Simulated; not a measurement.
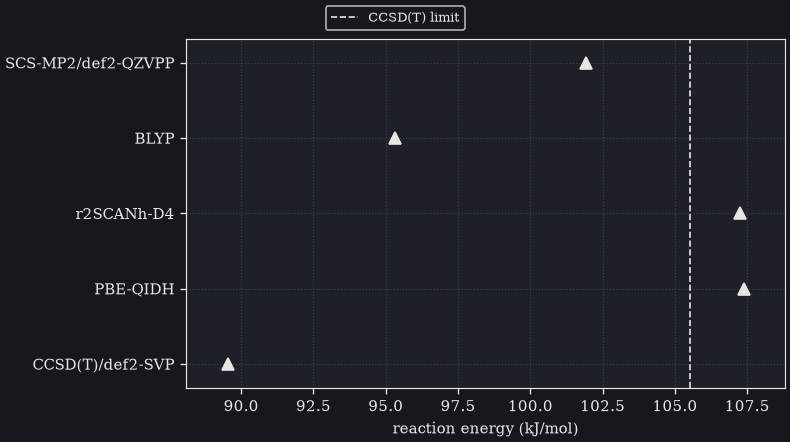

Electronic reaction energy of C₂H₉BSi (CB(C)[SiH3]) + SiNH₃OClF (N[Si](O)(F)Cl) → CH₅ClFNOSi (CO[Si](N)(F)Cl) + CH₇BSi (CB[SiH3]) (SMILES in brackets) at several levels (functionals in def2-TZVPP unless a basis is named), isolated molecules at PBE0-D4 triple-zeta geometries, minima by their frequencies, no zero-point or thermal terms. The line is frozen-core CCSD(T) at the basis limit (MP2 extrapolated from triple and quadruple zeta, plus CCSD(T) less MP2 in a smaller set). PBE-QIDH holds a correlation term that converges slowly with the basis, so part of the distance to the limit is basis error. No dispersion term is added to BLYP and PBE-QIDH. The distance of SCS-MP2/def2-QZVPP and CCSD(T)/def2-SVP to the limit includes basis error.

Question: What range do the values span, the line included?

Answer: From 89.5 kJ/mol (CCSD(T)/def2-SVP) to 107.4 kJ/mol (PBE-QIDH).

Question: Give the values.

Answer:
```
             level  kJ/mol  less CCSD(T) limit
SCS-MP2/def2-QZVPP   101.9                −3.6
              BLYP    95.3               −10.2
        r2SCANh-D4   107.3                 1.8
          PBE-QIDH   107.4                 1.9
  CCSD(T)/def2-SVP    89.5               −16.0
     CCSD(T) limit   105.5                 0.0
```

Note: one conformer of each flexible molecule.
